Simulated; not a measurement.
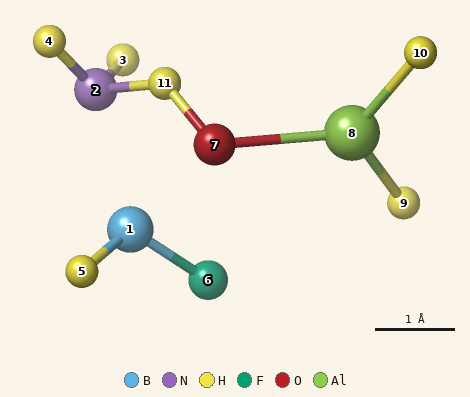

Figure 1. The input geometry (ball-and-stick view, seen at a tilt; atoms are numbered from 1 in the order of the input). Sticks mark near contacts. Bond lengths as drawn: Al–H 1.56 Å, Al–O 1.78 Å, B–F 1.32 Å, B–H 1.19 Å, H–N 1.06 to 1.13 Å and H–O 1.16 Å.

AlBNH6OF: geometry relaxation (part 1 of 2)

System: AlBNH6OF.
Method: RKS PBE0/def2-SVP.

The input holds or restrains some coordinates. It belongs to a series of runs on one base structure; here: pulled along the bonds that form and break, towards end A. Figures and captions count atoms from 1; the log counts them from 0 in places.

The input:
```yaml
crystal:
  periodic: [false, false, false]
  atoms:
    - { symbol: B, position_ang: [0.0, 0.0, 0.0] }
    - { symbol: "N", position_ang: [0.0, 0.0, 1.9] }
    - { symbol: H, position_ang: [-0.877, -0.2713, 2.43] }
    - { symbol: H, position_ang: [0.877, 0.2713, 2.43] }
    - { symbol: H, position_ang: [1.0305, 0.0, -0.595] }
    - { symbol: F, position_ang: [-1.1431, 0.0, -0.66] }
    - { symbol: O, position_ang: [-0.2139, 1.6086, 0.5392] }
    - { symbol: Al, position_ang: [-1.7146, 2.5509, 0.3706] }
    - { symbol: H, position_ang: [-2.9671, 1.9092, -0.3024] }
    - { symbol: H, position_ang: [-1.7772, 4.0185, 0.8959] }
    - { symbol: H, position_ang: [-0.1432, 1.0772, 1.5734] }
basis:
  gaussian: { orbitals: def2-SVP }
hamiltonian:
  xc: pbe0
relax:
  f_tol: 0.15
  max_steps: 25
  restrain:
    - { distance: [0, 6], at: 2.61, k: 30.0 }
    - { distance: [10, 1], at: 2.26, k: 30.0 }
    - { distance: [0, 1], at: 1.55, k: 30.0 }
    - { distance: [10, 6], at: 1.01, k: 30.0 }
```

Machine: 2 threads of AMD EPYC (Zen 5), 32 GiB of memory available, shared host.

Launch command:
```bash
dft run input.yaml --threads 2 --pin off --max-ram 3072MiB --backend cpu --events-out ev --progress --plain --runs-dir out
```

The program's output:
```
The last accepted step is kept in [file] (removed where the run ends without a failure and the disk answers)
Engine: dft, x86_64-unknown-linux-gnu
Functional definition: PBE0
  parameter a = 0.25
  parameter kappa = 0.804
  parameter beta = 0.06672455060314922
  exchange = (1 - a)*pbe_x(kappa = kappa, mu = beta*pi^2/3) + a*exact_x
  correlation = pbe_c(beta = beta)
1111 factors; integrals over basis functions are off by at most 4.7e-4 eV
mean field evaluation 1: about -13599.1561 eV, gradient 6.6e1 eV
mean field evaluation 2: about -13564.8601 eV, gradient 1.4e2 eV
mean field evaluation 4: about -13607.1005 eV, gradient 1.0e1 eV
mean field evaluation 8: about -13607.3315 eV, gradient 3.1e-1 eV
mean field evaluation 16: about -13607.3317 eV, gradient 3.2e-5 eV
mean field -13607.33170752 eV, -500.0602168707 hartree, gradient 3.2e-5 eV, S^2 0.000000; 0 other end points of the search recorded, 0 dependent functions left out
the calculation of the forces begins
reference -13607.33174060 eV, -500.0602180864 hartree; 24, 24 occupied and 80, 80 virtual orbitals, 1111 factors
relax step   1: F+E_penalty+E_count = -13607.33170752 eV  Δ(F+E_penalty+E_count) = +0.000e0 eV  max|allowed force component| = 5.146e0 eV/Å  E_restraint = 33.34211914 eV  max|allowed force component, restraints' pulls added| = 3.422e1 eV/Å  Δτ_max = 0.0000 Å  (27 SCF iters, accepted)
  distance B 0 - O 6 = 1.7100 Å
  distance H 10 - N 1 = 1.1347 Å
  distance B 0 - N 1 = 1.9000 Å
  distance H 10 - O 6 = 1.1649 Å
these checks for a lower state are left out or cut short: starts, cluster_reference, orbital_swaps, neighbouring_geometries, increment
1111 factors; integrals over basis functions are off by at most 6.2e-4 eV
mean field -13607.67299117 eV, -500.0727588133 hartree, gradient 1.2e-5 eV, S^2 0.000000; 0 other end points of the search recorded, 0 dependent functions left out
[... from here on the field's lines of each further geometry are left out, up to the last ...]
relax step   2: F+E_penalty+E_count = -13607.67299117 eV  Δ(F+E_penalty+E_count) = -3.413e-1 eV  max|allowed force component| = 3.397e0 eV/Å  E_restraint = 16.53020607 eV  max|allowed force component, restraints' pulls added| = 2.472e1 eV/Å  Δτ_max = 0.1946 Å  (37 SCF iters, accepted)
relax step   3: F+E_penalty+E_count = -13607.87114934 eV  Δ(F+E_penalty+E_count) = -1.982e-1 eV  max|allowed force component| = 2.773e0 eV/Å  E_restraint = 5.36229097 eV  max|allowed force component, restraints' pulls added| = 1.311e1 eV/Å  Δτ_max = 0.1948 Å  (35 SCF iters, accepted)
relax step   4: F+E_penalty+E_count = -13608.51779335 eV  Δ(F+E_penalty+E_count) = -6.466e-1 eV  max|allowed force component| = 2.404e0 eV/Å  E_restraint = 0.54242694 eV  max|allowed force component, restraints' pulls added| = 4.409e0 eV/Å  Δτ_max = 0.1946 Å  (29 SCF iters, accepted)
relax step   5: F+E_penalty+E_count = -13609.47761979 eV  Δ(F+E_penalty+E_count) = -9.598e-1 eV  max|allowed force component| = 1.739e0 eV/Å  E_restraint = 0.09462523 eV  max|allowed force component, restraints' pulls added| = 1.626e0 eV/Å  Δτ_max = 0.1948 Å  (29 SCF iters, accepted)
relax step   6: F+E_penalty+E_count = -13609.76464151 eV  Δ(F+E_penalty+E_count) = -2.870e-1 eV  max|allowed force component| = 1.868e0 eV/Å  E_restraint = 0.08767940 eV  max|allowed force component, restraints' pulls added| = 1.829e0 eV/Å  Δτ_max = 0.1932 Å  (29 SCF iters, accepted)
relax step   7: F+E_penalty+E_count = -13609.94286231 eV  Δ(F+E_penalty+E_count) = -1.782e-1 eV  max|allowed force component| = 1.823e0 eV/Å  E_restraint = 0.09790515 eV  max|allowed force component, restraints' pulls added| = 7.037e-1 eV/Å  Δτ_max = 0.2000 Å  (30 SCF iters, accepted)
relax step   8: F+E_penalty+E_count = -13610.02675920 eV  Δ(F+E_penalty+E_count) = -8.390e-2 eV  max|allowed force component| = 2.278e0 eV/Å  E_restraint = 0.08484583 eV  max|allowed force component, restraints' pulls added| = 8.122e-1 eV/Å  Δτ_max = 0.1942 Å  (28 SCF iters, accepted)
relax step   9: F+E_penalty+E_count = -13610.09097140 eV  Δ(F+E_penalty+E_count) = -6.421e-2 eV  max|allowed force component| = 2.287e0 eV/Å  E_restraint = 0.09178448 eV  max|allowed force component, restraints' pulls added| = 5.228e-1 eV/Å  Δτ_max = 0.1992 Å  (30 SCF iters, accepted)
relax step  10: F+E_penalty+E_count = -13610.14229374 eV  Δ(F+E_penalty+E_count) = -5.132e-2 eV  max|allowed force component| = 2.214e0 eV/Å  E_restraint = 0.09790013 eV  max|allowed force component, restraints' pulls added| = 2.879e-1 eV/Å  Δτ_max = 0.1981 Å  (28 SCF iters, accepted)
relax step  11: F+E_penalty+E_count = -13610.16719358 eV  Δ(F+E_penalty+E_count) = -2.490e-2 eV  max|allowed force component| = 2.281e0 eV/Å  E_restraint = 0.10186704 eV  max|allowed force component, restraints' pulls added| = 4.154e-1 eV/Å  Δτ_max = 0.1952 Å  (30 SCF iters, accepted)
relax step  12: F+E_penalty+E_count = -13610.22013122 eV  Δ(F+E_penalty+E_count) = -5.294e-2 eV  max|allowed force component| = 2.198e0 eV/Å  E_restraint = 0.10048132 eV  max|allowed force component, restraints' pulls added| = 3.382e-1 eV/Å  Δτ_max = 0.1997 Å  (28 SCF iters, accepted)
relax step  13: F+E_penalty+E_count = -13610.25779050 eV  Δ(F+E_penalty+E_count) = -3.766e-2 eV  max|allowed force component| = 2.182e0 eV/Å  E_restraint = 0.10016216 eV  max|allowed force component, restraints' pulls added| = 1.889e-1 eV/Å  Δτ_max = 0.2000 Å  (30 SCF iters, accepted)
relax step  14: F+E_penalty+E_count = -13610.28139146 eV  Δ(F+E_penalty+E_count) = -2.360e-2 eV  max|allowed force component| = 2.137e0 eV/Å  E_restraint = 0.09829671 eV  max|allowed force component, restraints' pulls added| = 1.889e-1 eV/Å  Δτ_max = 0.1951 Å  (29 SCF iters, accepted)
relax step  15: F+E_penalty+E_count = -13610.29761443 eV  Δ(F+E_penalty+E_count) = -1.622e-2 eV  max|allowed force component| = 2.227e0 eV/Å  E_restraint = 0.09845388 eV  max|allowed force component, restraints' pulls added| = 4.829e-1 eV/Å  Δτ_max = 0.1986 Å  (30 SCF iters, accepted)
relax step  16: F+E_penalty+E_count = -13610.31274461 eV  Δ(F+E_penalty+E_count) = -1.513e-2 eV  max|allowed force component| = 2.138e0 eV/Å  E_restraint = 0.09736800 eV  max|allowed force component, restraints' pulls added| = 2.794e-1 eV/Å  Δτ_max = 0.1940 Å  (30 SCF iters, accepted)
relax step  17: F+E_penalty+E_count = -13610.34105762 eV  Δ(F+E_penalty+E_count) = -2.831e-2 eV  max|allowed force component| = 2.202e0 eV/Å  E_restraint = 0.09540755 eV  max|allowed force component, restraints' pulls added| = 2.246e-1 eV/Å  Δτ_max = 0.1950 Å  (30 SCF iters, accepted)
relax step  18: F+E_penalty+E_count = -13610.38190421 eV  Δ(F+E_penalty+E_count) = -4.085e-2 eV  max|allowed force component| = 2.435e0 eV/Å  E_restraint = 0.09623494 eV  max|allowed force component, restraints' pulls added| = 4.168e-1 eV/Å  Δτ_max = 0.1923 Å  (29 SCF iters, accepted)
relax step  19: F+E_penalty+E_count = -13610.44409487 eV  Δ(F+E_penalty+E_count) = -6.219e-2 eV  max|allowed force component| = 2.465e0 eV/Å  E_restraint = 0.09907618 eV  max|allowed force component, restraints' pulls added| = 5.390e-1 eV/Å  Δτ_max = 0.1979 Å  (29 SCF iters, accepted)
relax step  20: F+E_penalty+E_count = -13610.46838475 eV  Δ(F+E_penalty+E_count) = -2.429e-2 eV  max|allowed force component| = 2.730e0 eV/Å  E_restraint = 0.11203652 eV  max|allowed force component, restraints' pulls added| = 4.543e-1 eV/Å  Δτ_max = 0.1311 Å  (29 SCF iters, accepted)
relax step  21: F+E_penalty+E_count = -13610.49736550 eV  Δ(F+E_penalty+E_count) = -2.898e-2 eV  max|allowed force component| = 2.409e0 eV/Å  E_restraint = 0.12050062 eV  max|allowed force component, restraints' pulls added| = 1.883e-1 eV/Å  Δτ_max = 0.0781 Å  (31 SCF iters, accepted)
relax step  22: F+E_penalty+E_count = -13610.50954209 eV  Δ(F+E_penalty+E_count) = -1.218e-2 eV  max|allowed force component| = 2.349e0 eV/Å  E_restraint = 0.13312830 eV  max|allowed force component, restraints' pulls added| = 2.235e-1 eV/Å  Δτ_max = 0.1352 Å  (30 SCF iters, rejected (line search))
the calculation of the forces begins
reference -13610.50925205 eV, -500.1769894781 hartree; 24, 24 occupied and 80, 80 virtual orbitals, 1111 factors
relax step  23: F+E_penalty+E_count = -13610.50921991 eV  Δ(F+E_penalty+E_count) = -1.185e-2 eV  max|allowed force component| = 2.445e0 eV/Å  E_restraint = 0.12772193 eV  max|allowed force component, restraints' pulls added| = 6.120e-2 eV/Å  Δτ_max = 0.0645 Å  (29 SCF iters, accepted)
```

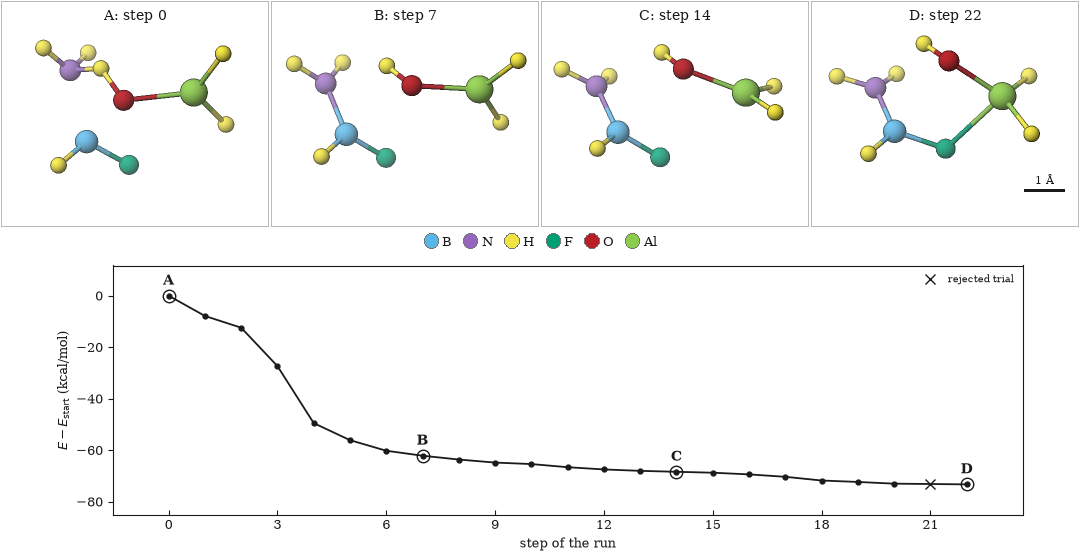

Figure 2. Frames of the restrained relaxation (ball-and-stick view, seen at a tilt) above the curves, on which the letters mark them (the first geometry is step 0 here and step 1 in the log).

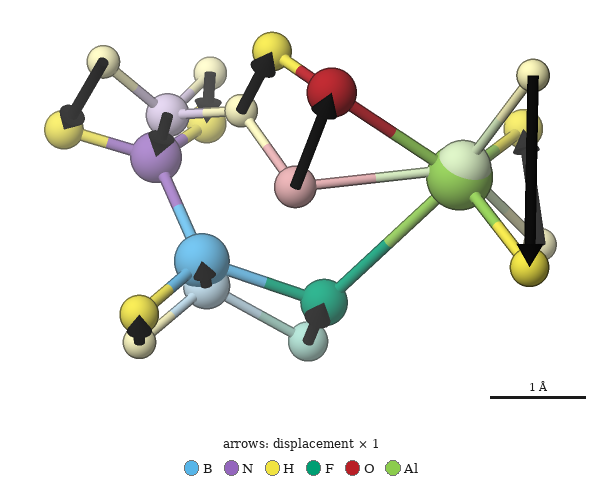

Figure 3. Start (faint) and end (solid) with the displacements as black arrows, at true length (ball-and-stick view, seen at a tilt). The two geometries are laid on each other by the best rigid fit. H10 moves most after the best rigid fit: 2.02 Å. Largest moves by element: H 2.02 Å, O 1.16 Å, F 0.59 Å, N 0.52 Å, B 0.29 Å, Al 0.12 Å. Distances before and after: N2–H11 1.135 → 2.268 Å, F6–Al8 2.810 → 2.151 Å, B1–N2 1.900 → 1.463 Å, O7–H11 1.165 → 0.982 Å. Bonds break: N2–H11 (1.13 → 2.27 Å). Among the angles that change: Al8–O7–H11 112.1° → 119.0°, O7–Al8–H10 120.0° → 115.0°, H3–N2–H4 120.0° → 115.1°. The energy falls by 73.3 kcal/mol in 22 geometry steps. Largest force component: 5.1 eV/Å at the start, 2.4 eV/Å at the end. The line search rejected the trial step at point 21 (counted from 0) and went back. (Atoms are counted from 1 in the order of the input.)

The PBE0/def2-SVP relaxation behind this (11 atoms in its input) took 31 s of wall time on 2 threads of AMD EPYC 9R45 (Zen 5). The machine was shared, so the time is rough. The program was a development build.
